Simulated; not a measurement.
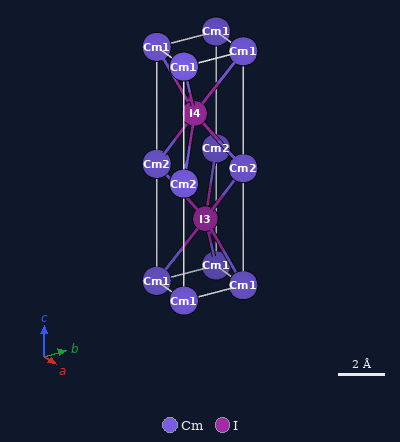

*The starting structure (ball-and-stick view of the cell of the calculation, seen slightly off an axis; atoms are numbered from 1 in the order of the input).*

Near neighbours in the crystal (not all of them lie inside the picture): Cm has 6 I at 3.47 Å; I has 6 Cm at 3.47 Å.

# Geometry relaxation, with input and output: CmI (part 1 of 2)

The run: geometry relaxation of CmI (P6₃/mmc, 4 atoms in the cell). Method and program: DFT PBE+U, scalar-relativistic, plane waves, PAW, Ueff = 4 eV on Cm f, spin-polarised.

The structure was built on a prototype by a generator; it need not be a known phase. It belongs to a series of runs on one base structure; here: volume 34.535 Å³/atom. Figures and captions count atoms from 1; the log counts them from 0 in places.

The input:
```yaml
crystal:
  lattice:
    - [3.8848655256, 0.0, 0.0]
    - [-1.9424327627, 3.3643922355, 0.0]
    - [0.0, 0.0, 10.5691968137]
  atoms:
    - { symbol: Cm, position: [0.0, 0.0, 0.0], spin: 7.77 }
    - { symbol: Cm, position: [0.0, 0.0, 0.5], spin: 7.77 }
    - { symbol: I, position: [0.3333333333, 0.6666666667, 0.25] }
    - { symbol: I, position: [0.6666666667, 0.3333333333, 0.75] }
basis:
  ecutwfc: 420
  ecutrho_ratio: 4
kpoints:
  mp_grid: { grid: [6, 6, 2] }
hamiltonian:
  xc: pbe
  hubbard:
    sites:
      - { species: Cm, l: f, u_eff: 4.0, starting_ns: start.occupation_matrices }
    ns_hold: { iters: 6 }
scf:
  occupations: { method: gaussian, width: 0.05 }
  lower_state_search: "off"
output:
  forces: true
  stress: true
  eigenvalues: true
  populations: true
magnetization:
  spin_polarized: true
relax:
  f_tol: 0.04
  max_steps: 40
  cell: { stress_tol: 0.4, fix: [volume] }
```

Command:
```bash
dft run input.yaml --threads 2 --pin off --max-ram 3072MiB --backend cpu --events-out ev --progress --plain --runs-dir out
```

What the program printed:
```
Cm: projections on atomic orbitals take those of the free atom [Xe 4f14 5d10] 5f7 6s2 6p6 6d1 7s2, of charge +0.00 (hamiltonian.pseudopotentials.projection_atoms); the dataset's partial waves leave at most 1.5e-4 of an orbital's norm unspanned inside its sphere
I: projections on atomic orbitals take those of the free atom [Kr] 4d10 5s2 5p5, of charge +0.00 (hamiltonian.pseudopotentials.projection_atoms); the dataset's partial waves leave at most 9.4e-6 of an orbital's norm unspanned inside its sphere
hamiltonian.hubbard.sites[].starting_ns: atoms 0, 1 take their starting occupation matrices from start.occupation_matrices, whose run converged (SHA-256 )
Engine: dft, aarch64-unknown-linux-gnu
Pseudopotentials: kind: paw
Pseudopotential: Cm, paw, valence charge 18, recommended cutoff 420 eV (normal), Cm.paw
Pseudopotential: I, paw, valence charge 17, recommended cutoff 420 eV (normal), I.paw
Functional definition: PBE
  parameter kappa = 0.804
  parameter beta = 0.06672455060314922
  exchange = pbe_x(kappa = kappa, mu = beta*pi^2/3)
  correlation = pbe_c(beta = beta)
Crystal: 4 atoms, lattice volume = 138.142 Å³
Basis set: ecut = 420 eV, 2723 PW (Γ), exchange–correlation on 54×54×144 points (8 copies of the dense FFT grid, shifted against one another)
Bands: 52, of which v1, the nominal top of the filled ones, is band 35 counted from 1 (34 counted from 0)
Symmetry: 24 space group operations
Space group: P63/mmc (ITA 194), of the structure as read, at distance tolerance 5.2e-5 Å
Magnetic group: BNS 194.263 (UNI 1493), of the structure as read, at distance tolerance 5.2e-5 Å
k-points: 14 of 72
Non-local potential: Cm, projectors of the file, l = 0: 3, l = 1: 2, l = 2: 2, l = 3: 3
Non-local potential: I, projectors of the file, l = 0: 2, l = 1: 2, l = 2: 2, l = 3: 2
PAW form: soft (Blöchl's): semilocal exchange-correlation on the pseudo side does not see the compensation charge
PAW one-centre angular grid: Cm, 590 points (default); XC on 64 Gauss nodes
PAW one-centre angular grid: I, 590 points (default); XC on 64 Gauss nodes
Initial density: superposition of atomic densities (chi_scale 0.1, normalization cell, long waves kept (reshape's long-wave potential 0.02 eV rms))
Starting moments: Σ|m| = 15.54 μB on 2 of 4 sites
Initial wavefunctions: pseudopotential atomic-orbital guess
Functional: x = pbe(κ = 0.804, μ = 0.2195149727645171), c = pbe(β = 0.06672455060314922)
SCF iter   1: F=—  HF=-47437.214684 eV  |F-HF|=—  |Δ(HF+E_count)|=         —  Δρ=3.07e-1 (↑1.30e-1 ↓3.07e-1)  dr2=4.50e2  dr2_m=1.45e1  M=6.053 μB ∫|m|=6.063 μB  β_m=0.30  ethr=3.10e-3  ⟨swp⟩=6.3  Hψ=5559  notcnv=0
preconditioner: auto → Kerker (q_TF=auto, 2.436 Å⁻¹)  [metal: Δε(μ)=0.004 eV  Ē_g=7.421 eV  σ=0.050 eV  W_gap=0.04  n_scr=38 (ndim 8)  ℏωp=18.4 eV  f_vac=0.000  D(μ)=52.40/eV (n_scr^D=1334)]
spin=Collinear: Kerker preconditioning applied to the charge; magnetization (m = ρ↑ − ρ↓) channel mixes plain (no charge-response kernel on spin).
SCF iter   2: F=—  HF=-47420.926672 eV  |F-HF|=—  |Δ(HF+E_count)|=    1.63e1  Δρ=1.70e-1 (↑5.22e-2 ↓1.70e-1)  dr2=2.28e1  dr2_m=1.42e1  M=14.556 μB ∫|m|=14.959 μB  β_m=1.00  ethr=3.10e-3  ⟨swp⟩=4.1  Hψ=4631  notcnv=0  defer=152
preconditioner: auto → Resta (q_TF=auto, 2.436 Å⁻¹)  ε∞=5.2  [insulator: Δε(μ)=0.078 eV  Ē_g=9.696 eV  σ=0.050 eV  W_gap=0.69  n_scr=38 (ndim 8)  ℏωp=20.0 eV  f_vac=0.000  D(μ)=1.52/eV (n_scr^D=4)  ε∞_Penn≈5.2]
spin=Collinear: Resta preconditioning applied to the charge; magnetization (m = ρ↑ − ρ↓) channel mixes plain (no charge-response kernel on spin).
SCF iter   3: F=—  HF=-47409.697291 eV  |F-HF|=—  |Δ(HF+E_count)|=    1.12e1  Δρ=5.73e-2 (↑2.74e-2 ↓5.73e-2)  dr2=9.01e0  dr2_m=3.56e-1  M=14.490 μB ∫|m|=14.828 μB  β_m=1.00  ethr=3.10e-3  ⟨swp⟩=3.2  Hψ=3249  notcnv=0  defer=133
SCF iter   4: F=—  HF=-47412.019775 eV  |F-HF|=—  |Δ(HF+E_count)|=    2.32e0  Δρ=1.46e-2 (↑1.46e-2 ↓1.01e-2)  dr2=2.51e-1  dr2_m=1.57e-1  M=14.392 μB ∫|m|=14.613 μB  β_m=0.30  ethr=3.10e-3  ⟨swp⟩=3.8  Hψ=3840  notcnv=0  defer=128
Mixer restart at iter 4: flushing history
spin-set hold released at iteration 4 (site moments contracting): the magnetisation degrees of freedom join the quasi-Newton model from the next iteration; the mixer history was flushed
SCF iter   5: F=—  HF=-47414.168340 eV  |F-HF|=—  |Δ(HF+E_count)|=    2.15e0  Δρ=8.06e-3 (↑8.06e-3 ↓7.82e-3)  dr2=1.54e-1  dr2_m=5.87e-2  M=14.390 μB ∫|m|=14.604 μB  β_m=0.61  ethr=3.59e-4  ⟨swp⟩=2.6  Hψ=3068  notcnv=0  defer=130
SCF iter   6: F=—  HF=-47416.471840 eV  |F-HF|=—  |Δ(HF+E_count)|=    2.30e0  Δρ=1.59e-3 (↑1.57e-3 ↓1.59e-3)  dr2=1.90e-2  dr2_m=3.54e-4  M=14.389 μB ∫|m|=14.570 μB  β_m=0.60  ethr=2.20e-4  ⟨swp⟩=3.2  Hψ=3406  notcnv=0  defer=130
SCF iter   7: F=—  HF=-47416.476540 eV  |F-HF|=—  |Δ(HF+E_count)|=   4.70e-3  Δρ=9.40e-4 (↑6.90e-4 ↓9.40e-4)  dr2=5.77e-3  dr2_m=2.05e-4  M=14.389 μB ∫|m|=14.564 μB  β_m=0.60  ethr=2.72e-5  ⟨swp⟩=2.1  Hψ=2246  notcnv=0  defer=130
Mixer restart at iter 7: flushing history
SCF iter   8: F=—  HF=-47416.476426 eV  |F-HF|=—  |Δ(HF+E_count)|=         —  Δρ=1.87e-4 (↑1.81e-4 ↓1.87e-4)  dr2=2.57e-4  dr2_m=1.11e-5  M=14.389 μB ∫|m|=14.559 μB  β_m=0.60  ethr=8.24e-6  ⟨swp⟩=2.6  Hψ=1912  notcnv=0  defer=130
SCF iter   9: F=—  HF=-47416.476452 eV  |F-HF|=—  |Δ(HF+E_count)|=   2.62e-5  Δρ=1.08e-4 (↑1.01e-4 ↓1.08e-4)  dr2=1.04e-4  dr2_m=2.10e-6  M=14.389 μB ∫|m|=14.559 μB  β_m=0.80  ethr=3.67e-7  ⟨swp⟩=1.5  Hψ=1445  notcnv=0  defer=130
SCF iter  10: F=—  HF=-47416.476474 eV  |F-HF|=—  |Δ(HF+E_count)|=   2.24e-5  Δρ=2.60e-5 (↑2.60e-5 ↓2.11e-5)  dr2=4.53e-6  dr2_m=1.10e-7  M=14.389 μB ∫|m|=14.559 μB  β_m=0.88  ethr=1.48e-7  ⟨swp⟩=2.0  Hψ=1795  notcnv=0  defer=130
SCF iter  11: F=—  HF=-47416.476474 eV  |F-HF|=—  |Δ(HF+E_count)|=   7.86e-9  Δρ=1.03e-5 (↑1.03e-5 ↓5.42e-6)  dr2=3.31e-7  dr2_m=1.53e-8  M=14.389 μB ∫|m|=14.560 μB  β_m=0.81  ethr=6.48e-9  ⟨swp⟩=2.4  Hψ=2180  notcnv=0  defer=130
iter 12 did not close the SCF: its close was put off until two iterations running show no level that it waits for move by more than its bar (scf_convergence_deferred on its scf_iter line)
SCF iter  12: F=-47416.476474 eV  HF=-47416.476474 eV  |F-HF|=1.29e-8  |Δ(HF+E_count)|=   2.09e-8  Δρ=2.16e-6 (↑1.49e-6 ↓2.16e-6)  dr2=1.56e-8  dr2_m=9.18e-10  M=14.389 μB ∫|m|=14.560 μB  β_m=0.86  ethr=1.43e-10  ⟨swp⟩=13.5  Hψ=7675  notcnv=0
iter 13 did not close the SCF: its close was put off until two iterations running show no level that it waits for move by more than its bar (scf_convergence_deferred on its scf_iter line)
SCF iter  13: F=-47416.476474 eV  HF=-47416.476474 eV  |F-HF|=1.67e-9  |Δ(HF+E_count)|=   1.74e-8  Δρ=1.33e-6 (↑1.33e-6 ↓9.05e-7)  dr2=6.21e-9  dr2_m=1.64e-10  M=14.389 μB ∫|m|=14.560 μB  β_m=0.89  ethr=2.23e-11  ⟨swp⟩=1.8  Hψ=4061  notcnv=0
SCF iter  14: F=-47416.476474 eV  HF=-47416.476474 eV  |F-HF|=1.24e-10  |Δ(HF+E_count)|=  5.09e-10  Δρ=2.93e-7 (↑2.93e-7 ↓2.01e-7)  dr2=2.82e-10  dr2_m=2.17e-11  M=14.389 μB ∫|m|=14.560 μB  ethr=8.87e-12  ⟨swp⟩=1.3  Hψ=3627  notcnv=0
SCF 1 converged in 14 iterations: F = -47416.476474 eV  dr2 = 2.82e-10
  greatest PAW one-centre occupation: 0.999 electrons in one spin orbital (limit 2), on the I atom at site 3 (counted from 0), in its partial waves of l = 2
relax step   1: F+E_penalty+E_count = -47416.47647424 eV  Δ(F+E_penalty+E_count) = +0.000e0 eV  max|allowed force component| = 5.493e-18 eV/Å  Δτ_max = 0.0000 Å  P = -2.571 GPa  Ω = 138.142 Å³  fix = [volume]  reactions: volume -2.571 GPa  (14 SCF iters, dr2 threshold 1.00e-7 eV, accepted)
Basis set: ecut = 420 eV, 2747 PW (Γ), exchange–correlation on 54×54×144 points (8 copies of the dense FFT grid, shifted against one another)
Initial density: handed on by an earlier stage of this run
Starting moments: Σ|m| = 15.54 μB on 2 of 4 sites; this step starts from the density that it was given
Initial wavefunctions: those handed on with the density
iter 1 solved again at ethr=1.72e-6 eV; its pass at ethr=3.10e-3 eV (dr2=1.20e-3 eV) is discarded
SCF iter   1: F=—  HF=-47416.479207 eV  |F-HF|=—  |Δ(HF+E_count)|=         —  Δρ=9.47e-4 (↑8.86e-4 ↓9.47e-4)  dr2=1.20e-3  dr2_m=9.11e-4  M=14.390 μB ∫|m|=14.564 μB  β_m=0.30  ethr=1.72e-6  ⟨swp⟩=2.4  Hψ=7620  notcnv=0
preconditioner: auto → Resta (q_TF=auto, 2.436 Å⁻¹)  ε∞=6.1  [insulator: Δε(μ)=0.078 eV  Ē_g=8.177 eV  σ=0.050 eV  W_gap=0.67  n_scr=38 (ndim 8)  ℏωp=18.4 eV  f_vac=0.000  D(μ)=2.20/eV (n_scr^D=4)  ε∞_Penn≈6.1]
spin=Collinear: Resta preconditioning applied to the charge; magnetization (m = ρ↑ − ρ↓) channel mixes plain (no charge-response kernel on spin).
SCF iter   2: F=—  HF=-47416.479407 eV  |F-HF|=—  |Δ(HF+E_count)|=   2.00e-4  Δρ=6.91e-4 (↑6.40e-4 ↓6.91e-4)  dr2=5.95e-4  dr2_m=4.81e-4  M=14.390 μB ∫|m|=14.564 μB  β_m=0.65  ethr=1.72e-6  ⟨swp⟩=1.0  Hψ=1457  notcnv=0
SCF iter   3: F=—  HF=-47416.479697 eV  |F-HF|=—  |Δ(HF+E_count)|=   2.90e-4  Δρ=6.73e-5 (↑4.31e-5 ↓6.73e-5)  dr2=8.64e-6  dr2_m=2.19e-6  M=14.391 μB ∫|m|=14.563 μB  β_m=0.69  ethr=8.50e-7  ⟨swp⟩=2.0  Hψ=2266  notcnv=0
SCF iter   4: F=—  HF=-47416.479700 eV  |F-HF|=—  |Δ(HF+E_count)|=   2.84e-6  Δρ=2.27e-5 (↑1.74e-5 ↓2.27e-5)  dr2=1.78e-6  dr2_m=1.02e-7  M=14.391 μB ∫|m|=14.563 μB  β_m=0.84  ethr=1.23e-8  ⟨swp⟩=2.1  Hψ=2151  notcnv=0
SCF iter   5: F=—  HF=-47416.479701 eV  |F-HF|=—  |Δ(HF+E_count)|=   9.29e-7  Δρ=4.36e-6 (↑4.12e-6 ↓4.36e-6)  dr2=1.05e-7  dr2_m=4.74e-9  M=14.391 μB ∫|m|=14.563 μB  β_m=0.86  ethr=2.54e-9  ⟨swp⟩=2.0  Hψ=2098  notcnv=0
SCF iter   6: F=—  HF=-47416.479701 eV  |F-HF|=—  |Δ(HF+E_count)|=   4.49e-8  Δρ=1.67e-6 (↑1.18e-6 ↓1.67e-6)  dr2=1.48e-8  dr2_m=4.15e-10  M=14.391 μB ∫|m|=14.563 μB  β_m=0.93  ethr=1.50e-10  ⟨swp⟩=2.4  Hψ=2282  notcnv=0
SCF iter   7: F=—  HF=-47416.479701 eV  |F-HF|=—  |Δ(HF+E_count)|=   9.47e-9  Δρ=2.32e-7 (↑1.88e-7 ↓2.32e-7)  dr2=2.79e-10  dr2_m=7.97e-12  M=14.391 μB ∫|m|=14.563 μB  β_m=0.93  ethr=2.12e-11  ⟨swp⟩=2.8  Hψ=4213  notcnv=0
Mixer restart at iter 7: flushing history
SCF iter   8: F=—  HF=-47416.479701 eV  |F-HF|=—  |Δ(HF+E_count)|=         —  Δρ=2.31e-7 (↑1.83e-7 ↓2.31e-7)  dr2=2.67e-10  dr2_m=8.38e-12  M=14.391 μB ∫|m|=14.563 μB  β_m=0.93  ethr=1.00e-12  ⟨swp⟩=1.1  Hψ=1458  notcnv=0
SCF iter   9: F=-47416.479702 eV  HF=-47416.479702 eV  |F-HF|=1.18e-8  |Δ(HF+E_count)|=   1.43e-6  Δρ=1.82e-6 (↑1.06e-7 ↓1.82e-6)  dr2=5.09e-9  dr2_m=1.12e-9  M=14.391 μB ∫|m|=14.563 μB  ethr=1.00e-12  ⟨swp⟩=2.0  Hψ=2383  notcnv=0
SCF 2 converged in 9 iterations: F = -47416.479702 eV  dr2 = 5.09e-9
relax step   2: F+E_penalty+E_count = -47416.47970206 eV  Δ(F+E_penalty+E_count) = -3.228e-3 eV  max|allowed force component| = 7.083e-18 eV/Å  Δτ_max = 0.0000 Å  P = -2.662 GPa  Ω = 138.142 Å³  energy of the carried Pulay correction = -5.586e-6 eV  fix = [volume]  reactions: volume -2.662 GPa  (9 SCF iters, dr2 threshold 4.00e-7 eV, accepted)
Initial wavefunctions: pseudopotential atomic-orbital guess (no wavefunctions were taken with the density)
iter 1 solved again at ethr=9.83e-8 eV; its pass at ethr=3.10e-3 eV (dr2=6.88e-5 eV) is discarded
SCF iter   1: F=—  HF=-47416.479015 eV  |F-HF|=—  |Δ(HF+E_count)|=         —  Δρ=1.10e-4 (↑1.10e-4 ↓1.09e-4)  dr2=1.38e-6  dr2_m=1.04e-7  M=14.391 μB ∫|m|=14.563 μB  β_m=0.30  ethr=9.83e-8  ⟨swp⟩=4.0  Hψ=9848  notcnv=0
preconditioner: auto → Resta (q_TF=auto, 2.436 Å⁻¹)  ε∞=6.1  [insulator: Δε(μ)=0.092 eV  Ē_g=8.184 eV  σ=0.050 eV  W_gap=0.70  n_scr=38 (ndim 8)  ℏωp=18.4 eV  f_vac=0.000  D(μ)=2.12/eV (n_scr^D=4)  ε∞_Penn≈6.1]
spin=Collinear: Resta preconditioning applied to the charge; magnetization (m = ρ↑ − ρ↓) channel mixes plain (no charge-response kernel on spin).
SCF iter   2: F=—  HF=-47416.479383 eV  |F-HF|=—  |Δ(HF+E_count)|=   3.68e-4  Δρ=7.71e-5 (↑7.71e-5 ↓7.67e-5)  dr2=6.81e-7  dr2_m=5.47e-8  M=14.391 μB ∫|m|=14.563 μB  β_m=0.65  ethr=1.97e-9  ⟨swp⟩=2.1  Hψ=1917  notcnv=0
SCF iter   3: F=—  HF=-47416.479742 eV  |F-HF|=—  |Δ(HF+E_count)|=   3.59e-4  Δρ=9.25e-7 (↑7.34e-7 ↓9.25e-7)  dr2=9.20e-10  dr2_m=2.68e-10  M=14.391 μB ∫|m|=14.563 μB  β_m=0.61  ethr=9.73e-10  ⟨swp⟩=2.0  Hψ=1890  notcnv=0
SCF iter   4: F=—  HF=-47416.479742 eV  |F-HF|=—  |Δ(HF+E_count)|=   4.92e-9  Δρ=4.52e-7 (↑3.49e-7 ↓4.52e-7)  dr2=2.81e-10  dr2_m=6.93e-11  M=14.391 μB ∫|m|=14.563 μB  β_m=0.80  ethr=1.31e-12  ⟨swp⟩=2.1  Hψ=2396  notcnv=0
SCF iter   5: F=—  HF=-47416.479742 eV  |F-HF|=—  |Δ(HF+E_count)|=  9.39e-10  Δρ=6.51e-8 (↑6.51e-8 ↓5.68e-8)  dr2=1.20e-11  dr2_m=8.96e-13  M=14.391 μB ∫|m|=14.563 μB  β_m=0.81  ethr=1.00e-12  ⟨swp⟩=2.1  Hψ=1980  notcnv=0
SCF iter   6: F=—  HF=-47416.479742 eV  |F-HF|=—  |Δ(HF+E_count)|=  7.28e-12  Δρ=2.08e-8 (↑2.08e-8 ↓1.80e-8)  dr2=2.06e-12  dr2_m=5.64e-14  M=14.391 μB ∫|m|=14.563 μB  β_m=0.88  ethr=1.00e-12  ⟨swp⟩=1.0  Hψ=1456  notcnv=0
SCF iter   7: F=—  HF=-47416.479742 eV  |F-HF|=—  |Δ(HF+E_count)|=  7.28e-12  Δρ=8.73e-9 (↑8.73e-9 ↓6.05e-9)  dr2=4.28e-13  dr2_m=8.80e-15  M=14.391 μB ∫|m|=14.563 μB  β_m=0.88  ethr=1.00e-12  ⟨swp⟩=2.2  Hψ=3578  notcnv=0
Mixer restart at iter 7: flushing history
SCF iter   8: F=—  HF=-47416.479742 eV  |F-HF|=—  |Δ(HF+E_count)|=         —  Δρ=7.45e-9 (↑7.45e-9 ↓6.50e-9)  dr2=4.18e-13  dr2_m=3.46e-15  M=14.391 μB ∫|m|=14.563 μB  β_m=0.88  ethr=1.00e-12  ⟨swp⟩=1.0  Hψ=1456  notcnv=0
SCF iter   9: F=-47416.479742 eV  HF=-47416.479742 eV  |F-HF|=2.98e-10  |Δ(HF+E_count)|=   1.55e-8  Δρ=1.95e-7 (↑6.30e-9 ↓1.95e-7)  dr2=6.24e-11  dr2_m=1.22e-11  M=14.391 μB ∫|m|=14.563 μB  ethr=1.00e-12  ⟨swp⟩=2.1  Hψ=1799  notcnv=0
SCF 3 converged in 9 iterations: F = -47416.479742 eV  dr2 = 6.24e-11
relax step   3: F+E_penalty+E_count = -47416.47974174 eV  Δ(F+E_penalty+E_count) = -3.968e-5 eV  max|allowed force component| = 9.107e-18 eV/Å  Δτ_max = 0.0000 Å  P = -2.662 GPa  Ω = 138.142 Å³  fix = [volume]  reactions: volume -2.662 GPa  stress off target by 3.50e-2 GPa on what of the cell is left free  SCF on the basis re-selected at this cell (its energy is not comparable with the rows above)  (9 SCF iters)
```

Cost: the PBE+U fixed-volume relaxation behind this (4 atoms in its input) took 57 s of wall time on 2 threads (processor not recorded). The program was a development build.
